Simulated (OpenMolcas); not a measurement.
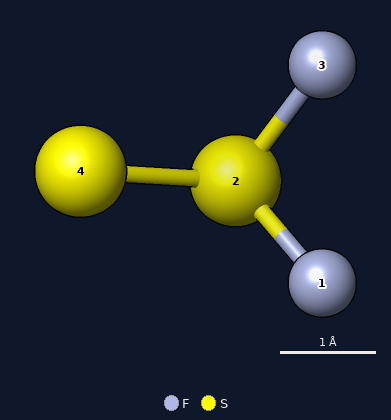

The structure (ball-and-stick view, seen on its broad side; atoms are numbered from 1 in the order of the input). Bond lengths as drawn: F–S 1.61 Å and S–S 1.86 Å.

## Single-point calculation of S2F2 (part 1 of 2)

System: S2F2 (Thio-thionyl fluoride), SMILES FS(F)=S.
Method: HF/ANO-L-MB, RHF (OpenMolcas 26.06).

The geometry comes from this level: PBE0-D4/def2-TZVP.

### Input
```
&gateway
basisset
F.ANO-L-MB....
F1 0.734930 0.336790 1.199050 angstrom
F3 0.313460 -1.382440 -0.286190 angstrom
End of Basis
basisset
S.ANO-L-MB....
S2 -0.480890 -0.090070 0.240730 angstrom
S4 -0.567510 1.135710 -1.153590 angstrom
End of Basis
&seward
&scf
prorbitals
1 2
&localisation
occupied
freeze
pipek-mezey
&localisation
fileorb
$Project.LocOrb
virtual
pipek-mezey
```

Launch command:
```bash
export MOLCAS_MEM=1860
pymolcas step1.input > step1.log
```

### Log
```
--- Start Module: gateway ---

                                              &GATEWAY

                       available to each process: 1.9 GB of memory, 1 thread

++    Symmetry information:
      ---------------------

                    Character Table for C1

                             E
                    a        1  x, y, xy, Rz, z, xz, Ry, yz, Rx, I
--

++    Basis set information:
      ----------------------

      Basis set label: F.ANO-L...2S1P.

      Electronic valence basis set:
      ------------------
      Associated Effective Charge   9.000000 au
      Associated Actual Charge      9.000000 au
      Nuclear Model: Point charge

      Shell  nPrim  nBasis  Cartesian Spherical Contaminant
         s      14       2        X
         p       9       1        X

      Basis set label: S.ANO-L...3S2P.

      Electronic valence basis set:
      ------------------
      Associated Effective Charge  16.000000 au
      Associated Actual Charge     16.000000 au
      Nuclear Model: Point charge

      Shell  nPrim  nBasis  Cartesian Spherical Contaminant
         s      17       3        X
         p      12       2        X
--

++    Molecular structure info:
      -------------------------

                    ************************************************
                    **** Cartesian Coordinates / bohr, angstrom ****
                    ************************************************

     Center  Label                x              y              z                     x              y              z
        1      F1               1.388816       0.636441       2.265876              0.734930       0.336790       1.199050
        2      F3               0.592354      -2.612433      -0.540821              0.313460      -1.382440      -0.286190
        3      S2              -0.908750      -0.170208       0.454914             -0.480890      -0.090070       0.240730
        4      S4              -1.072438       2.146181      -2.179969             -0.567510       1.135710      -1.153590

                    ***************************************
                    *    InterNuclear Distances / bohr    *
                    ***************************************

               1 F1            2 F3            3 S2            4 S4
    1 F1       0.000000
    2 F3       4.366587        0.000000
    3 S2       3.034647        3.034677        0.000000
    4 S4       5.301191        5.301202        3.512130        0.000000

                    *******************************************
                    *    InterNuclear Distances / angstrom    *
                    *******************************************

               1 F1            2 F3            3 S2            4 S4
    1 F1       0.000000
    2 F3       2.310698        0.000000
    3 S2       1.605866        1.605882        0.000000
    4 S4       2.805270        2.805275        1.858539        0.000000
--

            Nuclear Potential Energy            240.67104165 au

--- Stop Module: gateway /rc=_RC_ALL_IS_WELL_ ---

--- Start Module: seward ---

                                              &SEWARD

                       available to each process: 1.9 GB of memory, 1 thread

               SEWARD will generate:
                  Multipole Moment integrals up to order  2
                  Kinetic Energy integrals
                  Nuclear Attraction integrals (point charge)
                  One-Electron Hamiltonian integrals
                  Velocity integrals
                  Orbital angular momentum around ( -0.2521   0.2515  -0.2195 )
                  Velocity quadrupole around ( -0.2521   0.2515  -0.2195 )
                  Two-Electron Repulsion integrals

                   Integrals are discarded if absolute value <: 1.00E-14
                   Integral cutoff threshold is set to       <: 1.00E-16

            Nuclear Potential Energy            240.67104165 au

      Basis set specifications :
      Symmetry species         a
      Basis functions           28

--- Stop Module: seward /rc=_RC_ALL_IS_WELL_ ---
--- Module seward spent 1 second ---

--- Start Module: scf ---

                                                &SCF

                       available to each process: 1.9 GB of memory, 1 thread

++    Input section:
      --------------

      Header of the integral files:

      Cartesian coordinates in angstrom:
      -----------------------------------------------------
      No.  Label        X            Y            Z
      -----------------------------------------------------
       1   F1         0.73493000   0.33679000   1.19905000
       2   F3         0.31346000  -1.38244000  -0.28619000
       3   S2        -0.48089000  -0.09007000   0.24073000
       4   S4        -0.56751000   1.13571000  -1.15359000
      -----------------------------------------------------
      Nuclear repulsion energy =  240.67104165
--

++    Orbital specifications:
      -----------------------

      Symmetry species               1
                                     a
      Frozen orbitals                0
      Occupied orbitals             25
      Secondary orbitals             3
      Deleted orbitals               0
      Total number of orbitals      28
      Number of basis functions     28
--

      Molecular charge                           0.000

++    Optimization specifications:
      ----------------------------

      SCF Algorithm: Conventional
      Minimized density differences are used
      Number of density matrices in core                 5
      Maximum number of NDDO SCF iterations            400
      Maximum number of HF SCF iterations              400
      Threshold for SCF energy change             1.00E-09
      Threshold for density matrix                1.00E-04
      Threshold for Fock matrix                   1.50E-04
      Threshold for linear dependence             1.00E-09
      Threshold at which DIIS is turned on        1.50E-01
      Maximum depth in the DIIS procedure                5
      Maximum depth in the BFGS Hessian update          30
      Threshold at which QNR/C2DIIS is turned on  7.50E-02
      Threshold for Norm(delta) (QNR/C2DIIS)      1.00E-03
      All orbitals punched on: SCFORB
--

      Input vectors read from INPORB
      Orbital file label: *Guess orbitals

++ Convergence information
                                   SCF        iterations: Energy and convergence statistics

Iter     Tot. SCF        One-elec.       Two-elec.     Energy      Max Dij or  Max Fij      DNorm      TNorm      AccCon     Time
         Energy          Energy          Energy        Change      Delta Norm                                                in Sec.
   1  -993.255338269 -1850.583966333   616.657586411   0.00E+00    3.98E-01*   1.47E-01*    1.05E+01   1.36E+02   None         0.
   2  -993.509754204 -1852.135278868   617.954483010  -2.54E-01*   8.74E-02*   3.78E-02*    2.42E+00   1.37E+02   EDIIS        0.
   3  -993.528216091 -1852.328764979   618.129507234  -1.85E-02*   5.08E-02*   2.15E-02*    5.88E-01   1.37E+02   c2DIIS       0.
   4  -993.532901490 -1852.386496621   618.182553477  -4.69E-03*   1.50E-02*   5.46E-03*    1.39E-01   1.37E+02   QNRc2DIIS    0.
   5  -993.533323628 -1852.426329429   618.221964148  -4.22E-04*   1.47E-02*   2.57E-03*    4.20E-02   1.37E+02   QNRc2DIIS    0.
   6  -993.533456529 -1852.424840983   618.220342801  -1.33E-04*   1.15E-03*   4.61E-04*    1.46E-02   1.37E+02   QNRc2DIIS    0.
   7  -993.533458600 -1852.429042279   618.224542026  -2.07E-06*   6.15E-04    1.19E-04     2.59E-03   1.37E+02   QNRc2DIIS    0.
   8  -993.533458974 -1852.428577459   618.224076831  -3.74E-07*   1.80E-04    4.04E-05     5.12E-04   1.37E+02   QNRc2DIIS    0.
   9  -993.533459002 -1852.428271340   618.223770685  -2.77E-08*   2.53E-05    7.67E-06     1.19E-04   1.37E+02   QNRc2DIIS    0.
  10  -993.533459003 -1852.428234470   618.223733814  -8.85E-10    1.18E-05    2.86E-06     3.23E-05   1.37E+02   QNRc2DIIS    0.

       Convergence after  10 Iterations
--

 *****************************************************************************************************************************
 *                                             SCF/KS-DFT Program, Final results                                             *
 *                                                       Final Results                                                       *
 *****************************************************************************************************************************

::    Total SCF energy                               -993.5334590027
      One-electron energy                           -1852.4282344702
      Two-electron energy                             618.2237338142
      Nuclear repulsion energy                        240.6710416533
      Kinetic energy (interpolated)                   996.0627956883
      Virial theorem                                    0.9974606654
      Total spin, S(S+1)                                0.0000000000
      Total spin, S                                     0.0000000000
      Max non-diagonal density matrix element           0.0000121409
      Max non-diagonal Fock matrix element              0.0000021662

      All orbitals with orbital energies smaller than  E(LUMO)+0.5 are printed

++    Molecular orbitals:
      -------------------

      Title: SCF orbitals

      Molecular orbitals for symmetry species 1: a

      Basis set list:
        1 F1     1s                 11 S2     1s                 21 S4     2s
        2 F1     2s                 12 S2     2s                 22 S4     3s
        3 F1     2px                13 S2     3s                 23 S4     2px
        4 F1     2py                14 S2     2px                24 S4     3px
        5 F1     2pz                15 S2     3px                25 S4     2py
        6 F3     1s                 16 S2     2py                26 S4     3py
        7 F3     2s                 17 S2     3py                27 S4     2pz
        8 F3     2px                18 S2     2pz                28 S4     3pz
        9 F3     2py                19 S2     3pz
       10 F3     2pz                20 S4     1s

  Index Energy  Occupation Coefficients ...

    1  -92.4205    2.0000         11 S2     1s     ( 1.000),

    2  -91.9869    2.0000         20 S4     1s     ( 1.000),

    3  -26.2704    2.0000          1 F1     1s     (-0.776),     6 F3     1s     ( 0.630),

    4  -26.2704    2.0000          1 F1     1s     ( 0.630),     6 F3     1s     ( 0.776),

    5   -9.3933    2.0000         12 S2     2s     ( 1.000),

    6   -9.0072    2.0000         21 S4     2s     ( 1.000),

    7   -7.0760    2.0000         14 S2     2px    ( 0.431),    16 S2     2py    (-0.648),    18 S2     2pz    ( 0.628),

    8   -7.0732    2.0000         16 S2     2py    ( 0.744),    18 S2     2pz    ( 0.643),

    9   -7.0686    2.0000         14 S2     2px    ( 0.884),

   10   -6.6889    2.0000         25 S4     2py    (-0.662),    27 S4     2pz    ( 0.746),

   11   -6.6797    2.0000         25 S4     2py    ( 0.744),    27 S4     2pz    ( 0.643),

   12   -6.6788    2.0000         23 S4     2px    ( 0.980),

   13   -1.7327    2.0000          2 F1     2s     ( 0.588),     7 F3     2s     ( 0.588),

   14   -1.6623    2.0000          2 F1     2s     (-0.677),     7 F3     2s     ( 0.677),

   15   -1.2246    2.0000         13 S2     3s     ( 0.644),    22 S4     3s     ( 0.361),

   16   -0.9433    2.0000         13 S2     3s     (-0.451),    22 S4     3s     ( 0.613),

   17   -0.7973    2.0000          5 F1     2pz    (-0.486),     8 F3     2px    ( 0.371),     9 F3     2py    ( 0.421),    15 S2     3px    ( 0.381),

   18   -0.7900    2.0000          3 F1     2px    ( 0.468),     8 F3     2px    (-0.427),     9 F3     2py    ( 0.313),    17 S2     3py    (-0.349),
                                  19 S2     3pz    (-0.302),

   19   -0.7632    2.0000          4 F1     2py    (-0.579),    10 F3     2pz    ( 0.579),    22 S4     3s     ( 0.449),

   20   -0.7264    2.0000          3 F1     2px    (-0.327),     4 F1     2py    (-0.346),     5 F1     2pz    ( 0.532),     8 F3     2px    ( 0.336),
                                   9 F3     2py    ( 0.383),    10 F3     2pz    (-0.500),

   21   -0.6818    2.0000          4 F1     2py    ( 0.623),     5 F1     2pz    ( 0.368),     8 F3     2px    ( 0.324),     9 F3     2py    ( 0.398),
                                  10 F3     2pz    ( 0.515),

   22   -0.6619    2.0000          3 F1     2px    (-0.503),     8 F3     2px    (-0.506),    13 S2     3s     (-0.373),    15 S2     3px    ( 0.463),
                                  22 S4     3s     ( 0.409),

   23   -0.5463    2.0000          5 F1     2pz    (-0.307),    10 F3     2pz    (-0.267),    15 S2     3px    (-0.356),    17 S2     3py    (-0.371),
                                  19 S2     3pz    ( 0.530),    22 S4     3s     ( 0.471),    26 S4     3py    ( 0.275),    28 S4     3pz    (-0.266),

   24   -0.4322    2.0000         26 S4     3py    ( 0.679),    28 S4     3pz    ( 0.587),

   25   -0.4147    2.0000         24 S4     3px    ( 0.936),

   26    0.0428    0.0000          3 F1     2px    ( 0.433),    17 S2     3py    ( 0.772),    19 S2     3pz    ( 0.667),
```

Run time: the OpenMolcas run behind this (4 atoms in its input) took 2.2 s of wall time on one thread of Arm Neoverse V2. The host was shared, so the time is rough.
